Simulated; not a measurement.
Molecular dynamics, with input and output: C2H3N (part 1 of 5)

- system: C2H3N (disordered cell, 36 atoms in the cell)
- method: DFT PBE-D3(BJ), scalar-relativistic, plane waves, PAW, no spin polarisation

It belongs to a series of runs on one base structure; here: dynamics from the start.

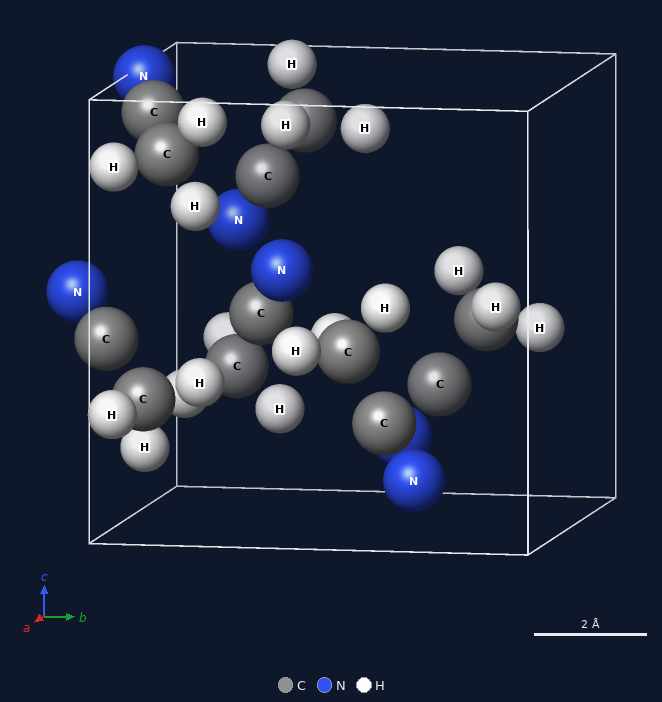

Figure 1. The structure as given in the input (spheres-only view of the cell of the calculation, seen slightly off an axis).

### The input
```yaml
accuracy: low
crystal:
  lattice:
    - [8.051748, 0.0, 0.0]
    - [0.0, 8.051748, 0.0]
    - [0.0, 0.0, 8.051748]
  atoms:
    - { symbol: C, position: [0.38076647, 0.21252957, 0.32527268] }
    - { symbol: C, position: [0.47400706, 0.28744885, 0.45902742] }
    - { symbol: "N", position: [0.5482423, 0.34993883, 0.56613089] }
    - { symbol: H, position: [0.35953148, 0.30680176, 0.22901867] }
    - { symbol: H, position: [0.44813089, 0.10786016, 0.26991963] }
    - { symbol: H, position: [0.26145306, 0.1691683, 0.37493161] }
    - { symbol: C, position: [0.30862859, 0.76672302, 0.43629767] }
    - { symbol: C, position: [0.32965763, 0.66455096, 0.28929095] }
    - { symbol: "N", position: [0.34518026, 0.58033157, 0.17296845] }
    - { symbol: H, position: [0.4294944, 0.81305067, 0.48023618] }
    - { symbol: H, position: [0.22712539, 0.87263435, 0.40955535] }
    - { symbol: H, position: [0.25197201, 0.69321982, 0.53633307] }
    - { symbol: C, position: [0.87913775, 0.56571506, 0.43158787] }
    - { symbol: C, position: [0.89494981, 0.65163874, 0.27395875] }
    - { symbol: "N", position: [0.9087955, 0.7227102, 0.14895956] }
    - { symbol: H, position: [0.89527569, 0.65436821, 0.53399656] }
    - { symbol: H, position: [0.75495323, 0.51103178, 0.44563285] }
    - { symbol: H, position: [0.97292094, 0.46707284, 0.44218157] }
    - { symbol: C, position: [0.77504653, 0.1318971, 0.85148208] }
    - { symbol: C, position: [0.62229208, 0.07144426, 0.92510717] }
    - { symbol: "N", position: [0.50082139, 0.02641188, 0.98891538] }
    - { symbol: H, position: [0.86169374, 0.02891638, 0.83139333] }
    - { symbol: H, position: [0.74722656, 0.1915013, 0.73222749] }
    - { symbol: H, position: [0.83225562, 0.22461425, 0.93373847] }
    - { symbol: C, position: [0.85073556, 0.09376555, 0.30836933] }
    - { symbol: C, position: [0.76653973, -0.00702612, 0.43101579] }
    - { symbol: "N", position: [0.69320937, -0.08731436, 0.52609797] }
    - { symbol: H, position: [0.85445916, 0.2235679, 0.34960926] }
    - { symbol: H, position: [0.9775609, 0.04851493, 0.2890105] }
    - { symbol: H, position: [0.78228852, 0.08382504, 0.190821] }
    - { symbol: C, position: [0.2302737, 0.33763384, 0.8625911] }
    - { symbol: C, position: [0.1629171, 0.23941928, 0.72691943] }
    - { symbol: "N", position: [0.10649032, 0.16234639, 0.61810376] }
    - { symbol: H, position: [0.36531186, 0.32107943, 0.86939311] }
    - { symbol: H, position: [0.20298471, 0.47015974, 0.84473532] }
    - { symbol: H, position: [0.17579201, 0.29809843, 0.98131198] }
basis:
  ecutwfc: 420.0
kpoints:
  mp_grid: { grid: [1, 1, 1] }
hamiltonian:
  xc: pbe
  dispersion: d3bj
scf:
  occupations: { method: fermi_dirac, width: 0.05 }
  lower_state_search: "off"
md:
  timestep: 0.5
  n_steps: 270
  ensemble: nvt_langevin
  temperature: 1500.0
  initial_velocities: maxwell_boltzmann
  seed: 896981
  friction: 0.02
```

Machine: 1 thread of Intel Xeon @ 2.50GHz (Skylake/Cascade Lake), 16 GiB of memory available, shared host.

Launched with:
```bash
dft run input.yaml --threads 1 --pin off --max-ram 3072MiB --backend cpu --events-out ev --progress --plain --runs-dir out
```

### Output
```
Warning: md: disabling space-group detection — thermal motion breaks the input geometry's symmetry, so no spatial operation reduces the k-mesh or symmetrises the density; time reversal is kept, so that k and −k are solved as one point where they differ and the mesh holds both, and exact exchange and, on two spinor components, a DFT+U term hold to it where the run has them: on two components no moment then forms, and a state that bears one, which a typed moment (crystal.atoms[].spin; refused beside efield: under a hybrid functional) reaches, can lie lower, under hf by electronvolts; crystal.symmetry.detect: false (a key that needs symmetry detection or time reversal refuses this as the deck is read) with time_reversal: false beside it drops time reversal too
Engine: dft, x86_64-unknown-linux-gnu
Pseudopotentials: kind: paw
Pseudopotential: C, paw, valence charge 4, recommended cutoff 420 eV (normal), C.paw
Pseudopotential: N, paw, valence charge 5, recommended cutoff 420 eV (normal), N.paw
Pseudopotential: H, paw, valence charge 1, recommended cutoff 420 eV (normal), H.paw
Functional definition: PBE
  parameter kappa = 0.804
  parameter beta = 0.06672455060314922
  exchange = pbe_x(kappa = kappa, mu = beta*pi^2/3)
  correlation = pbe_c(beta = beta)
Crystal: 36 atoms, lattice volume = 522.000 Å³
Basis set: ecut = 420 eV, 10251 PW (Γ), exchange–correlation on 108×108×108 points (8 copies of the dense FFT grid, shifted against one another)
Bands: 84, of which v1, the nominal top of the filled ones, is band 48 counted from 1 (47 counted from 0)
Symmetry: 1 space group operations
k-points: 1
Non-local potential: C, projectors of the file, l = 0: 2, l = 1: 2, l = 2: 1
Non-local potential: N, projectors of the file, l = 0: 2, l = 1: 2, l = 2: 1
Non-local potential: H, projectors of the file, l = 0: 2, l = 1: 1
PAW form: soft (Blöchl's): semilocal exchange-correlation on the pseudo side does not see the compensation charge
PAW one-centre angular grid: C, 110 points (default); XC on 64 Gauss nodes
PAW one-centre angular grid: N, 110 points (default); XC on 64 Gauss nodes
PAW one-centre angular grid: H, 110 points (default); XC on 64 Gauss nodes
Initial density: superposition of atomic densities (neutral atoms: chi_scale 0, normalization atom), corrected by the library's trained network
Initial wavefunctions: pseudopotential atomic-orbital guess
Functional: x = pbe(κ = 0.804, μ = 0.2195149727645171), c = pbe(β = 0.06672455060314922)
SCF iter   1: F=—  HF=-5602.069312 eV  |F-HF|=—  |Δ(HF+E_count)|=         —  Δρ=3.15e-3  dr2=7.31e-2  ethr=1.77e-3  ⟨swp⟩=6.0  Hψ=384  notcnv=0  defer=10
preconditioner: auto → Resta (q_TF=auto, 2.057 Å⁻¹)  ε∞=2.3  [insulator: Δε(μ)=6.403 eV  Ē_g=14.219 eV  σ=0.050 eV  W_gap=1.00  n_scr=80 (ndim 8)  ℏωp=15.9 eV  f_vac=0.300  D(μ)=0.00/eV (n_scr^D=0)  ε∞_Penn≈2.3]
SCF iter   2: F=—  HF=-5602.080462 eV  |F-HF|=—  |Δ(HF+E_count)|=   1.11e-2  Δρ=1.82e-3  dr2=2.13e-2  ethr=7.62e-5  ⟨swp⟩=3.0  Hψ=150  notcnv=0  defer=31
SCF iter   3: F=—  HF=-5602.083577 eV  |F-HF|=—  |Δ(HF+E_count)|=   3.12e-3  Δρ=9.65e-4  dr2=7.57e-3  ethr=2.22e-5  ⟨swp⟩=2.0  Hψ=102  notcnv=0  defer=31
SCF iter   4: F=—  HF=-5602.084651 eV  |F-HF|=—  |Δ(HF+E_count)|=   1.07e-3  Δρ=2.80e-4  dr2=6.15e-4  ethr=7.89e-6  ⟨swp⟩=2.0  Hψ=79  notcnv=0  defer=31
SCF iter   5: F=—  HF=-5602.084568 eV  |F-HF|=—  |Δ(HF+E_count)|=   8.33e-5  Δρ=1.27e-4  dr2=1.15e-4  ethr=6.40e-7  ⟨swp⟩=2.0  Hψ=101  notcnv=0  defer=31
SCF iter   6: F=—  HF=-5602.084513 eV  |F-HF|=—  |Δ(HF+E_count)|=   5.49e-5  Δρ=9.14e-5  dr2=5.06e-5  ethr=1.20e-7  ⟨swp⟩=2.0  Hψ=100  notcnv=0  defer=31
SCF iter   7: F=—  HF=-5602.084429 eV  |F-HF|=—  |Δ(HF+E_count)|=   8.43e-5  Δρ=2.18e-5  dr2=2.84e-6  ethr=5.27e-8  ⟨swp⟩=2.0  Hψ=100  notcnv=0  defer=31
SCF iter   8: F=—  HF=-5602.084935 eV  |F-HF|=—  |Δ(HF+E_count)|=   5.06e-4  Δρ=5.40e-6  dr2=2.46e-7  ethr=2.95e-9  ⟨swp⟩=3.0  Hψ=142  notcnv=0  defer=31
SCF iter   9: F=—  HF=-5602.084935 eV  |F-HF|=—  |Δ(HF+E_count)|=   2.87e-7  Δρ=3.15e-6  dr2=6.54e-8  ethr=2.56e-10  ⟨swp⟩=2.0  Hψ=98  notcnv=0  defer=31
SCF iter  10: F=-5602.084934 eV  HF=-5602.084935 eV  |F-HF|=3.21e-8  |Δ(HF+E_count)|=   2.59e-8  Δρ=2.34e-6  dr2=3.50e-8  ethr=3.75e-11  ⟨swp⟩=4.0  Hψ=229  notcnv=0
SCF 1 converged in 10 iterations: F = -5602.084934 eV  dr2 = 3.50e-8
  greatest PAW one-centre occupation: 0.841 electrons in one spin orbital (limit 2), on the N atom at site 14 (counted from 0), in its partial waves of l = 0
md step     0: t =     0.00 fs  T =  1458.3 K  F+E_penalty+E_count = -5602.08493450 eV  E_kin = 6.786150 eV  (10 SCF iters)
Initial density: handed on by an earlier stage of this run
Initial wavefunctions: those handed on with the density
iter 1 solved again at ethr=9.15e-5 eV; its pass at ethr=3.10e-3 eV (dr2=8.79e-2 eV) is discarded
SCF iter   1: F=—  HF=-5601.955409 eV  |F-HF|=—  |Δ(HF+E_count)|=         —  Δρ=5.28e-3  dr2=9.20e-2  ethr=9.15e-5  ⟨swp⟩=5.0  Hψ=416  notcnv=0
preconditioner: auto → Resta (q_TF=auto, 2.057 Å⁻¹)  ε∞=2.3  [insulator: Δε(μ)=6.268 eV  Ē_g=14.199 eV  σ=0.050 eV  W_gap=1.00  n_scr=80 (ndim 8)  ℏωp=15.9 eV  f_vac=0.305  D(μ)=0.00/eV (n_scr^D=0)  ε∞_Penn≈2.3]
SCF iter   2: F=—  HF=-5601.935082 eV  |F-HF|=—  |Δ(HF+E_count)|=   2.03e-2  Δρ=2.25e-3  dr2=1.16e-2  ethr=9.15e-5  ⟨swp⟩=3.0  Hψ=158  notcnv=0
SCF iter   3: F=—  HF=-5601.934788 eV  |F-HF|=—  |Δ(HF+E_count)|=   2.94e-4  Δρ=1.09e-3  dr2=5.07e-3  ethr=1.21e-5  ⟨swp⟩=2.0  Hψ=129  notcnv=0
SCF iter   4: F=—  HF=-5601.934112 eV  |F-HF|=—  |Δ(HF+E_count)|=   6.76e-4  Δρ=3.94e-4  dr2=5.50e-4  ethr=5.28e-6  ⟨swp⟩=2.0  Hψ=129  notcnv=0
SCF iter   5: F=—  HF=-5601.934072 eV  |F-HF|=—  |Δ(HF+E_count)|=   4.05e-5  Δρ=8.23e-5  dr2=2.84e-5  ethr=5.73e-7  ⟨swp⟩=2.0  Hψ=115  notcnv=0
SCF iter   6: F=—  HF=-5601.934516 eV  |F-HF|=—  |Δ(HF+E_count)|=   4.44e-4  Δρ=4.90e-5  dr2=1.57e-5  ethr=2.96e-8  ⟨swp⟩=2.0  Hψ=129  notcnv=0
SCF iter   7: F=—  HF=-5601.934514 eV  |F-HF|=—  |Δ(HF+E_count)|=   1.86e-6  Δρ=1.01e-5  dr2=7.78e-7  ethr=1.63e-8  ⟨swp⟩=2.0  Hψ=129  notcnv=0
SCF iter   8: F=—  HF=-5601.934514 eV  |F-HF|=—  |Δ(HF+E_count)|=   2.30e-7  Δρ=2.76e-6  dr2=5.50e-8  ethr=8.10e-10  ⟨swp⟩=2.0  Hψ=132  notcnv=0
SCF iter   9: F=—  HF=-5601.934514 eV  |F-HF|=—  |Δ(HF+E_count)|=   9.57e-9  Δρ=2.71e-6  dr2=4.60e-8  ethr=3.75e-11  ⟨swp⟩=4.0  Hψ=231  notcnv=0
SCF iter  10: F=-5601.934514 eV  HF=-5601.934514 eV  |F-HF|=1.01e-9  |Δ(HF+E_count)|=   8.16e-9  Δρ=6.34e-7  dr2=2.36e-9  ethr=3.75e-11  ⟨swp⟩=2.0  Hψ=267  notcnv=0
SCF 2 converged in 10 iterations: F = -5601.934514 eV  dr2 = 2.36e-9
  greatest PAW one-centre occupation: 0.841 electrons in one spin orbital (limit 2), on the N atom at site 8 (counted from 0), in its partial waves of l = 0
md step     1: t =     0.50 fs  T =  1487.6 K  F+E_penalty+E_count = -5601.93451408 eV  E_kin = 6.922325 eV  (10 SCF iters, 3 dispersion substeps)
[... from here on the SCF iterations and repeated set-up lines of each step are left out, up to the last step ...]
md step     2: t =     1.00 fs  T =  1437.0 K  F+E_penalty+E_count = -5601.52966194 eV  E_kin = 6.686814 eV  (10 SCF iters, 3 dispersion substeps)
md step     3: t =     1.50 fs  T =  1324.6 K  F+E_penalty+E_count = -5600.96789448 eV  E_kin = 6.163885 eV  (9 SCF iters, 3 dispersion substeps)
md step     4: t =     2.00 fs  T =  1141.0 K  F+E_penalty+E_count = -5600.39011072 eV  E_kin = 5.309599 eV  (9 SCF iters, 3 dispersion substeps)
md step     5: t =     2.50 fs  T =   953.0 K  F+E_penalty+E_count = -5599.91776692 eV  E_kin = 4.434510 eV  (7 SCF iters, 3 dispersion substeps)
md step     6: t =     3.00 fs  T =   875.5 K  F+E_penalty+E_count = -5599.60505078 eV  E_kin = 4.073956 eV  (8 SCF iters, 3 dispersion substeps)
md step     7: t =     3.50 fs  T =   846.6 K  F+E_penalty+E_count = -5599.44885036 eV  E_kin = 3.939387 eV  (7 SCF iters, 3 dispersion substeps)
md step     8: t =     4.00 fs  T =   796.5 K  F+E_penalty+E_count = -5599.39540775 eV  E_kin = 3.706299 eV  (7 SCF iters, 3 dispersion substeps)
md step     9: t =     4.50 fs  T =   814.5 K  F+E_penalty+E_count = -5599.41276268 eV  E_kin = 3.789971 eV  (7 SCF iters, 3 dispersion substeps)
md step    10: t =     5.00 fs  T =   868.3 K  F+E_penalty+E_count = -5599.46061714 eV  E_kin = 4.040433 eV  (9 SCF iters, 3 dispersion substeps)
md step    11: t =     5.50 fs  T =   821.1 K  F+E_penalty+E_count = -5599.48467187 eV  E_kin = 3.820958 eV  (7 SCF iters, 3 dispersion substeps)
md step    12: t =     6.00 fs  T =   829.1 K  F+E_penalty+E_count = -5599.43665426 eV  E_kin = 3.858212 eV  (7 SCF iters, 3 dispersion substeps)
md step    13: t =     6.50 fs  T =   810.2 K  F+E_penalty+E_count = -5599.32808105 eV  E_kin = 3.770313 eV  (7 SCF iters, 3 dispersion substeps)
md step    14: t =     7.00 fs  T =   815.8 K  F+E_penalty+E_count = -5599.17032228 eV  E_kin = 3.796091 eV  (7 SCF iters, 3 dispersion substeps)
md step    15: t =     7.50 fs  T =   741.1 K  F+E_penalty+E_count = -5598.97221724 eV  E_kin = 3.448447 eV  (7 SCF iters, 3 dispersion substeps)
md step    16: t =     8.00 fs  T =   715.9 K  F+E_penalty+E_count = -5598.81194567 eV  E_kin = 3.331343 eV  (7 SCF iters, 3 dispersion substeps)
md step    17: t =     8.50 fs  T =   769.8 K  F+E_penalty+E_count = -5598.78684414 eV  E_kin = 3.582377 eV  (7 SCF iters, 3 dispersion substeps)
md step    18: t =     9.00 fs  T =   857.5 K  F+E_penalty+E_count = -5598.92240677 eV  E_kin = 3.990133 eV  (7 SCF iters, 3 dispersion substeps)
md step    19: t =     9.50 fs  T =   899.8 K  F+E_penalty+E_count = -5599.12831684 eV  E_kin = 4.187072 eV  (7 SCF iters, 3 dispersion substeps)
md step    20: t =    10.00 fs  T =   998.4 K  F+E_penalty+E_count = -5599.33157525 eV  E_kin = 4.645950 eV  (9 SCF iters, 3 dispersion substeps)
md step    21: t =    10.50 fs  T =  1069.5 K  F+E_penalty+E_count = -5599.50420297 eV  E_kin = 4.976925 eV  (8 SCF iters, 3 dispersion substeps)
md step    22: t =    11.00 fs  T =  1095.0 K  F+E_penalty+E_count = -5599.59848415 eV  E_kin = 5.095575 eV  (7 SCF iters, 3 dispersion substeps)
md step    23: t =    11.50 fs  T =  1104.2 K  F+E_penalty+E_count = -5599.62263171 eV  E_kin = 5.138030 eV  (7 SCF iters, 3 dispersion substeps)
md step    24: t =    12.00 fs  T =  1121.1 K  F+E_penalty+E_count = -5599.58718606 eV  E_kin = 5.217019 eV  (7 SCF iters, 3 dispersion substeps)
md step    25: t =    12.50 fs  T =  1140.8 K  F+E_penalty+E_count = -5599.50401288 eV  E_kin = 5.308704 eV  (6 SCF iters, 3 dispersion substeps)
md step    26: t =    13.00 fs  T =  1150.2 K  F+E_penalty+E_count = -5599.43845354 eV  E_kin = 5.352484 eV  (7 SCF iters, 3 dispersion substeps)
md step    27: t =    13.50 fs  T =  1137.5 K  F+E_penalty+E_count = -5599.43563341 eV  E_kin = 5.293150 eV  (8 SCF iters, 3 dispersion substeps)
md step    28: t =    14.00 fs  T =  1094.0 K  F+E_penalty+E_count = -5599.47192061 eV  E_kin = 5.090833 eV  (7 SCF iters, 3 dispersion substeps)
md step    29: t =    14.50 fs  T =  1093.6 K  F+E_penalty+E_count = -5599.51975619 eV  E_kin = 5.088831 eV  (7 SCF iters, 3 dispersion substeps)
md step    30: t =    15.00 fs  T =  1093.6 K  F+E_penalty+E_count = -5599.57511798 eV  E_kin = 5.088898 eV  (10 SCF iters, 3 dispersion substeps)
md step    31: t =    15.50 fs  T =  1111.9 K  F+E_penalty+E_count = -5599.61544517 eV  E_kin = 5.173946 eV  (7 SCF iters, 3 dispersion substeps)
md step    32: t =    16.00 fs  T =  1107.6 K  F+E_penalty+E_count = -5599.62628660 eV  E_kin = 5.154132 eV  (7 SCF iters, 3 dispersion substeps)
md step    33: t =    16.50 fs  T =  1168.8 K  F+E_penalty+E_count = -5599.59478082 eV  E_kin = 5.438885 eV  (7 SCF iters, 3 dispersion substeps)
md step    34: t =    17.00 fs  T =  1147.1 K  F+E_penalty+E_count = -5599.49105076 eV  E_kin = 5.337736 eV  (7 SCF iters, 3 dispersion substeps)
md step    35: t =    17.50 fs  T =  1097.9 K  F+E_penalty+E_count = -5599.32291950 eV  E_kin = 5.108701 eV  (7 SCF iters, 3 dispersion substeps)
md step    36: t =    18.00 fs  T =  1031.1 K  F+E_penalty+E_count = -5599.12803766 eV  E_kin = 4.798035 eV  (7 SCF iters, 3 dispersion substeps)
md step    37: t =    18.50 fs  T =  1027.1 K  F+E_penalty+E_count = -5598.95559302 eV  E_kin = 4.779581 eV  (7 SCF iters, 3 dispersion substeps)
md step    38: t =    19.00 fs  T =   994.7 K  F+E_penalty+E_count = -5598.84442862 eV  E_kin = 4.628586 eV  (7 SCF iters, 3 dispersion substeps)
md step    39: t =    19.50 fs  T =   949.8 K  F+E_penalty+E_count = -5598.78876286 eV  E_kin = 4.419696 eV  (7 SCF iters, 3 dispersion substeps)
md step    40: t =    20.00 fs  T =   953.3 K  F+E_penalty+E_count = -5598.77145406 eV  E_kin = 4.436236 eV  (10 SCF iters, 3 dispersion substeps)
md step    41: t =    20.50 fs  T =  1002.9 K  F+E_penalty+E_count = -5598.79668039 eV  E_kin = 4.666785 eV  (7 SCF iters, 3 dispersion substeps)
md step    42: t =    21.00 fs  T =  1085.5 K  F+E_penalty+E_count = -5598.84195450 eV  E_kin = 5.051105 eV  (7 SCF iters, 3 dispersion substeps)
md step    43: t =    21.50 fs  T =  1137.8 K  F+E_penalty+E_count = -5598.88722885 eV  E_kin = 5.294405 eV  (7 SCF iters, 3 dispersion substeps)
md step    44: t =    22.00 fs  T =  1162.6 K  F+E_penalty+E_count = -5598.91812865 eV  E_kin = 5.409804 eV  (7 SCF iters, 3 dispersion substeps)
md step    45: t =    22.50 fs  T =  1158.5 K  F+E_penalty+E_count = -5598.88031604 eV  E_kin = 5.390978 eV  (7 SCF iters, 3 dispersion substeps)
md step    46: t =    23.00 fs  T =  1135.6 K  F+E_penalty+E_count = -5598.75434159 eV  E_kin = 5.284468 eV  (7 SCF iters, 3 dispersion substeps)
md step    47: t =    23.50 fs  T =  1096.6 K  F+E_penalty+E_count = -5598.61770694 eV  E_kin = 5.102843 eV  (7 SCF iters, 3 dispersion substeps)
md step    48: t =    24.00 fs  T =  1046.2 K  F+E_penalty+E_count = -5598.53252148 eV  E_kin = 4.868147 eV  (8 SCF iters, 3 dispersion substeps)
md step    49: t =    24.50 fs  T =  1049.7 K  F+E_penalty+E_count = -5598.52935658 eV  E_kin = 4.884713 eV  (7 SCF iters, 3 dispersion substeps)
md step    50: t =    25.00 fs  T =  1088.5 K  F+E_penalty+E_count = -5598.58055820 eV  E_kin = 5.065181 eV  (10 SCF iters, 3 dispersion substeps)
md step    51: t =    25.50 fs  T =  1113.5 K  F+E_penalty+E_count = -5598.63813899 eV  E_kin = 5.181376 eV  (7 SCF iters, 3 dispersion substeps)
md step    52: t =    26.00 fs  T =  1115.8 K  F+E_penalty+E_count = -5598.67960954 eV  E_kin = 5.192111 eV  (7 SCF iters, 3 dispersion substeps)
md step    53: t =    26.50 fs  T =  1137.1 K  F+E_penalty+E_count = -5598.71507566 eV  E_kin = 5.291396 eV  (8 SCF iters, 3 dispersion substeps)
md step    54: t =    27.00 fs  T =  1170.8 K  F+E_penalty+E_count = -5598.72922996 eV  E_kin = 5.448317 eV  (7 SCF iters, 3 dispersion substeps)
md step    55: t =    27.50 fs  T =  1182.4 K  F+E_penalty+E_count = -5598.71134072 eV  E_kin = 5.502196 eV  (7 SCF iters, 3 dispersion substeps)
md step    56: t =    28.00 fs  T =  1157.8 K  F+E_penalty+E_count = -5598.63664390 eV  E_kin = 5.387703 eV  (8 SCF iters, 3 dispersion substeps)
md step    57: t =    28.50 fs  T =  1112.4 K  F+E_penalty+E_count = -5598.49836697 eV  E_kin = 5.176445 eV  (7 SCF iters, 3 dispersion substeps)
md step    58: t =    29.00 fs  T =  1116.3 K  F+E_penalty+E_count = -5598.36444608 eV  E_kin = 5.194327 eV  (8 SCF iters, 3 dispersion substeps)
md step    59: t =    29.50 fs  T =  1084.5 K  F+E_penalty+E_count = -5598.28519404 eV  E_kin = 5.046500 eV  (7 SCF iters, 3 dispersion substeps)
md step    60: t =    30.00 fs  T =  1118.1 K  F+E_penalty+E_count = -5598.27704887 eV  E_kin = 5.202872 eV  (10 SCF iters, 3 dispersion substeps)
md step    61: t =    30.50 fs  T =  1190.7 K  F+E_penalty+E_count = -5598.35100288 eV  E_kin = 5.540959 eV  (7 SCF iters, 3 dispersion substeps)
md step    62: t =    31.00 fs  T =  1275.1 K  F+E_penalty+E_count = -5598.48886454 eV  E_kin = 5.933687 eV  (7 SCF iters, 3 dispersion substeps)
md step    63: t =    31.50 fs  T =  1318.9 K  F+E_penalty+E_count = -5598.67000452 eV  E_kin = 6.137283 eV  (7 SCF iters, 3 dispersion substeps)
md step    64: t =    32.00 fs  T =  1427.9 K  F+E_penalty+E_count = -5598.83231223 eV  E_kin = 6.644452 eV  (7 SCF iters, 3 dispersion substeps)
md step    65: t =    32.50 fs  T =  1449.2 K  F+E_penalty+E_count = -5598.90382769 eV  E_kin = 6.743831 eV  (7 SCF iters, 3 dispersion substeps)
md step    66: t =    33.00 fs  T =  1355.0 K  F+E_penalty+E_count = -5598.84388623 eV  E_kin = 6.305154 eV  (7 SCF iters, 3 dispersion substeps)
automatic band count: iteration 1 solves 55 bands in place of 84: the levels show a gap, and the empty bands left out lie too high to hold charge; the band table lists the bands solved (type scf.n_extra_bands for more)
preconditioner: auto → Resta (q_TF=auto, 2.057 Å⁻¹)  ε∞=2.8  [insulator: Δε(μ)=5.957 eV  Ē_g=11.861 eV  σ=0.050 eV  W_gap=1.00  n_scr=80 (ndim 8)  ℏωp=15.9 eV  f_vac=0.302  D(μ)=0.00/eV (n_scr^D=0)  ε∞_Penn≈2.8]
  greatest PAW one-centre occupation: 0.848 electrons in one spin orbital (limit 2), on the N atom at site 20 (counted from 0), in its partial waves of l = 0
md step    67: t =    33.50 fs  T =  1316.5 K  F+E_penalty+E_count = -5598.63240677 eV  E_ki
```

Cost: the PBE-D3(BJ) dynamics run behind this (36 atoms in its input) took 12 min of wall time on one thread of Intel Xeon Platinum 8259CL (Skylake/Cascade Lake). The machine was shared, and the program was a development build.
